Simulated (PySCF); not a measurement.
**Run report: C$_{2}$H$_{8}$Si$_{2}$, geometry relaxation**

System: C$_{2}$H$_{8}$Si$_{2}$.
Method: PBE0-D3(BJ)/def2-SVP geometry optimisation, gas phase (PySCF 2.14.0).

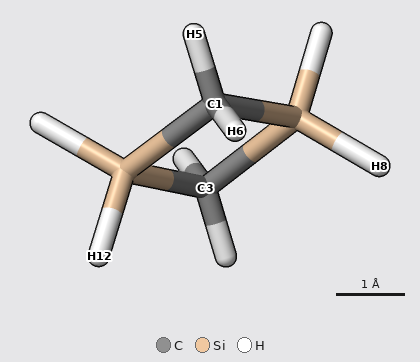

Figure 1. The input geometry (stick view, seen at a tilt; atoms are numbered from 1 in the order of the input).

**Results in brief**

| quantity | value |
| --- | --- |
| outcome | converged |
| total energy | −659.432808 hartree |
| dipole moment | 0.02 D |
| point group | D2h |
| hardware | 1 CPU thread, shared host |
| wall time | 18 s |
| peak memory | 0.44 GiB |

**Input**
```
{"job": {"xc": "PBE0", "basis": "def2-SVP", "d3": "d3bj", "grid": 1, "shake": 0.01, "kind": "geom"}, "charge": 0, "multiplicity": 1}
C      0.276510     0.349890     1.250170
Si     1.339700    -0.267620    -0.201530
C     -0.276680    -0.379390    -1.258500
Si    -1.312170     0.266290     0.190770
H      0.501130     1.370780     1.576860
H      0.257080    -0.253380     2.127190
H      2.339070     0.701610    -0.693110
H      2.019650    -1.542550     0.046940
H     -0.265110     0.259700    -2.115560
H     -0.504410    -1.383390    -1.577730
H     -2.007830     1.547950    -0.049850
H     -2.327240    -0.698170     0.695310
```

The first line tells a small driver script what to run in PySCF; the rest is the geometry in Å.

Command:
```bash
OMP_NUM_THREADS=1 python <driver script> task.json out
```

**Log**
```
step   0  E = -659.42762556  max force = 0.025926
step   1  E = -659.43206675  max force = 0.006111
step   2  E = -659.43277279  max force = 0.001537
step   3  E = -659.43280185  max force = 0.000651
step   4  E = -659.43280801  max force = 0.000259
optimisation converged
```

**Trajectory as extended XYZ (Å, eV, eV/Å), 5 frames, from step=0 to step=4**
```
12
Properties=species:S:1:pos:R:3:forces:R:3 step=0 energy=-17943.93967
C     0.2765    0.3499    1.2502   -0.1465   0.9813  -0.5707
Si    1.3397   -0.2676   -0.2015   -1.3332   0.2884  -0.0044
C    -0.2767   -0.3794   -1.2585    0.6152  -0.0364   0.7147
Si   -1.3122    0.2663    0.1908    0.6830  -0.4727   0.1001
H     0.5011    1.3708    1.5769    0.1561   0.2326   0.0945
H     0.2571   -0.2534    2.1272    0.0355  -0.8280   1.1047
H     2.3391    0.7016   -0.6931    0.1970   0.2634  -0.1329
H     2.0196   -1.5426    0.0469    0.2142  -0.5122   0.0567
H    -0.2651    0.2597   -2.1156   -0.0324   0.6230  -1.0385
H    -0.5044   -1.3834   -1.5777   -0.2556  -0.7488  -0.3239
H    -2.0078    1.5479   -0.0498   -0.0518   0.3360  -0.0547
H    -2.3272   -0.6982    0.6953   -0.0816  -0.1266   0.0545
12
Properties=species:S:1:pos:R:3:forces:R:3 step=1 energy=-17944.06052
C     0.1111    0.4333    1.2434   -0.0788  -0.2393   0.0994
Si    1.2494   -0.1577   -0.1577    0.3142  -0.1559  -0.1800
C    -0.1921   -0.4130   -1.3853    0.0604   0.0241   0.0267
Si   -1.3309    0.1392    0.0299   -0.3102   0.3000   0.0729
H     0.2575    1.4780    1.5582   -0.0216  -0.0002  -0.0826
H     0.0906   -0.1916    2.1572    0.0480   0.0687  -0.2280
H     2.2355    0.8729   -0.6080    0.0214   0.0013   0.0103
H     1.9712   -1.4383    0.1295    0.0216   0.0490   0.0577
H    -0.1757    0.2450   -2.2730   -0.0253  -0.0520   0.1702
H    -0.3489   -1.4491   -1.7310    0.0649   0.0894   0.0692
H    -2.0781    1.4039   -0.2631   -0.0598  -0.0530  -0.0220
H    -2.2878   -0.9135    0.4838   -0.0347  -0.0321   0.0065
12
Properties=species:S:1:pos:R:3:forces:R:3 step=2 energy=-17944.07973
C     0.1110    0.4222    1.2284   -0.0487  -0.0418   0.0315
Si    1.2682   -0.1629   -0.1648   -0.0194  -0.0414  -0.0679
C    -0.1918   -0.4074   -1.3698    0.0261   0.0012   0.0244
Si   -1.3517    0.1504    0.0333    0.0271   0.0790   0.0409
H     0.2582    1.4667    1.5404    0.0033   0.0215   0.0053
H     0.0992   -0.2056    2.1327    0.0190   0.0038  -0.0145
H     2.2544    0.8704   -0.6107    0.0070  -0.0099   0.0062
H     1.9954   -1.4348    0.1409    0.0147   0.0217   0.0165
H    -0.1800    0.2505   -2.2518   -0.0077  -0.0022  -0.0086
H    -0.3439   -1.4419   -1.7122    0.0104  -0.0062  -0.0203
H    -2.1071    1.4075   -0.2676   -0.0236  -0.0328  -0.0063
H    -2.3100   -0.9058    0.4850   -0.0083   0.0072  -0.0073
12
Properties=species:S:1:pos:R:3:forces:R:3 step=3 energy=-17944.08053
C     0.1116    0.4206    1.2287   -0.0224   0.0070   0.0018
Si    1.2683   -0.1645   -0.1676   -0.0226  -0.0105  -0.0225
C    -0.1928   -0.4068   -1.3694    0.0059  -0.0023   0.0161
Si   -1.3523    0.1539    0.0354    0.0335   0.0151   0.0180
H     0.2603    1.4654    1.5417    0.0056  -0.0008   0.0032
H     0.1038   -0.2085    2.1314    0.0056  -0.0050   0.0015
H     2.2556    0.8679   -0.6123    0.0058  -0.0025   0.0016
H     1.9990   -1.4324    0.1439    0.0087   0.0055   0.0057
H    -0.1826    0.2508   -2.2517    0.0002   0.0009  -0.0078
H    -0.3440   -1.4411   -1.7133   -0.0017  -0.0005  -0.0114
H    -2.1135    1.4058   -0.2683   -0.0122  -0.0087  -0.0036
H    -2.3116   -0.9022    0.4852   -0.0064   0.0019  -0.0026
12
Properties=species:S:1:pos:R:3:forces:R:3 step=4 energy=-17944.08069
C     0.1128    0.4204    1.2291   -0.0051   0.0133  -0.0060
Si    1.2676   -0.1654   -0.1698   -0.0039   0.0011   0.0005
C    -0.1942   -0.4062   -1.3694   -0.0023  -0.0048   0.0050
Si   -1.3517    0.1554    0.0376    0.0094  -0.0059   0.0013
H     0.2635    1.4647    1.5430    0.0043  -0.0037   0.0022
H     0.1073   -0.2100    2.1310   -0.0005  -0.0043   0.0010
H     2.2561    0.8662   -0.6140    0.0009  -0.0004  -0.0007
H     2.0006   -1.4312    0.1448    0.0021  -0.0002  -0.0007
H    -0.1848    0.2515   -2.2519    0.0025   0.0016   0.0003
H    -0.3463   -1.4400   -1.7149   -0.0043   0.0024  -0.0036
H    -2.1171    1.4043   -0.2677   -0.0030   0.0004   0.0002
H    -2.3119   -0.9007    0.4862   -0.0003   0.0004   0.0006
```

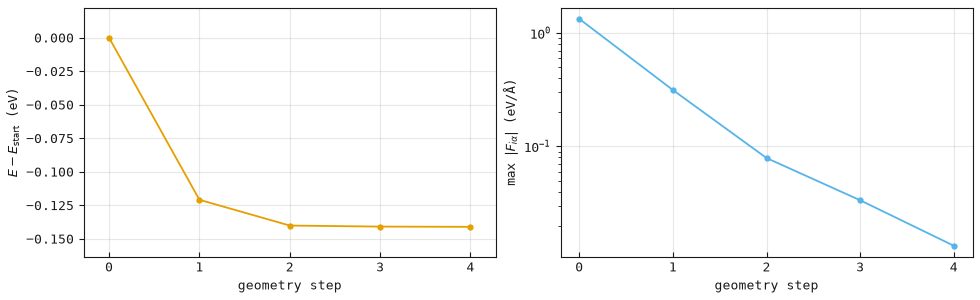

Figure 2. Progress of the relaxation, step by step (steps are counted from 0).

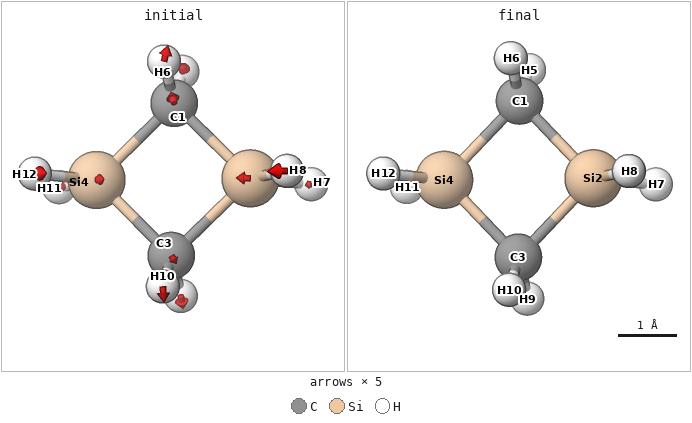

Figure 3. Before (left) and after (right) the relaxation, at one scale (ball-and-stick view, seen at a tilt). The red arrows give the displacements, magnified 5 times. The atom that moves furthest after the best rigid fit is H8 (0.080 Å). By element the largest moves are H 0.080 Å, C 0.054 Å, Si 0.054 Å. Distances before and after: C1–H6 1.065 → 1.100 Å, C3–H9 1.069 → 1.101 Å, Si2–H8 1.466 → 1.496 Å, Si2–C3 1.935 → 1.906 Å. Among the angles that change: C1–Si2–C3 88.2° → 92.1°, Si2–C1–Si4 91.6° → 87.9°, Si2–C3–Si4 91.1° → 87.9°. Over 4 geometry steps the energy falls by 0.141 eV. The largest force component goes from 1.3 to 0.013 eV/Å. (Atoms are counted from 1 in the order of the input.)

Hardware used: one thread of Arm Neoverse V1. The machine was shared with other jobs.
